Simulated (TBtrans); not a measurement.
# Alkanedithiol-7 between adatoms on two Pt(111) faces, 3 x 3 cell: one junction, two ways to compute it

The conductance of alkanedithiol-7 between adatoms on two Pt(111) faces, 3 x 3 cell, counted for one cell of the surface net, at zero bias, for electrons of each energy, on one geometry (PBE, SIESTA), by DZP basis; SZP basis. SZ, SZP and DZP are atomic-orbital bases of growing size. The atoms stand where they were built, without relaxation. Spin–orbit coupling is left out. Both spins are treated alike.

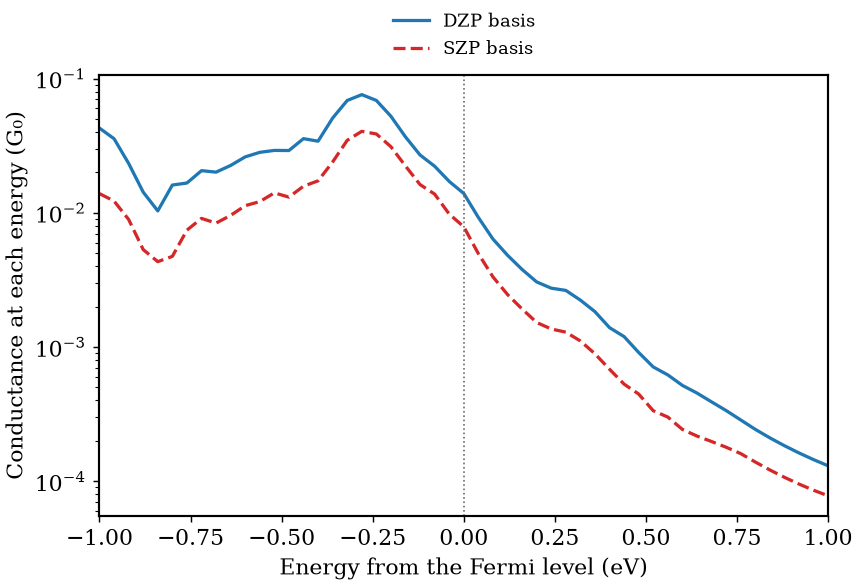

| run | conductance at the Fermi level (G₀ = 2e²/h) |
| --- | --- |
| DZP basis | 0.0139 |
| SZP basis | 0.00786 |

At the Fermi level the largest conductance, 0.0139 G₀ (DZP basis), is 1.8 times the smallest, 0.00786 G₀ (SZP basis). Elsewhere in the window they part by up to a factor of 3.4. Peaks and dips narrower than the step between energies can be missed or misdrawn.

Wall times in the study that this comes from, which may hold more runs than are used here (TBtrans, transmission, PBE, H14Pt74C7S2, 97 atoms, k-mesh 4×4×2, transverse mesh 4×4), all on 4 MPI ranks of Arm Neoverse V1, shared host:

| basis | wall time |
| --- | --- |
| DZP | 29 min |
| SZP | 9.6 min |

Each time is that of one step. Some steps read the files of earlier runs, which need not all be listed here.
